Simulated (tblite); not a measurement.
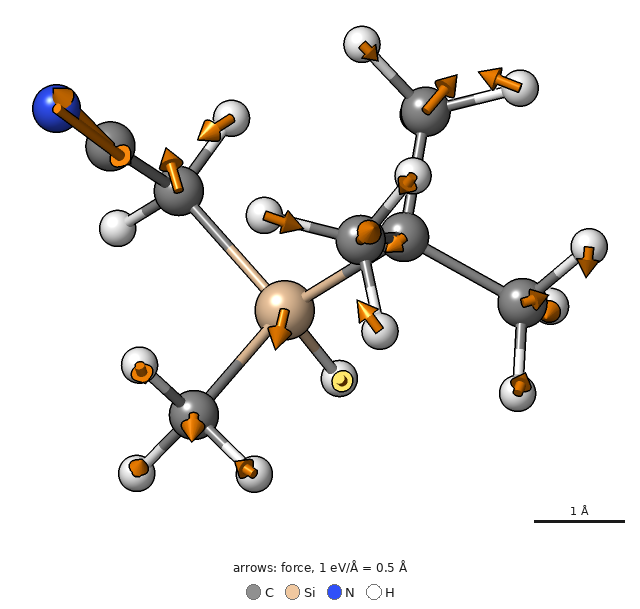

Starting geometry of C7H15NSi with the computed forces as orange arrows. Style: ball-and-stick. Shown at a tilt.

These are results of GFN2-xTB geometry optimisation, gas phase in tblite, not measurements. 

What follows when this structure is relaxed?

Answer. It isn't relaxed: the largest force vector, on the N atom, is 3.28 eV/Å. The final displacements have little in common with the starting forces (cosine between the two patterns 0.19). An H atom moves most after the best rigid fit: 0.53 Å. Largest moves by element: H 0.53 Å, N 0.36 Å, C 0.28 Å, Si 0.03 Å. Among the contacts that change: C–Si 1.882 → 1.930 Å, C–H 1.125 → 1.090 Å, H–Si 1.442 → 1.476 Å, C–C 1.502 → 1.531 Å. Among the angles between lasting bonds that change: C–Si–H 113.4° → 104.6°, C–C–H 106.1° → 110.3°, C–C–C 112.6° → 108.6°. Among other motions, groups turn about C–C by about 20°. After 107 geometry steps the energy has fallen by 57.6 kJ/mol. Cost: 1.9 s on 1 thread of Arm Neoverse N1, on a shared host.
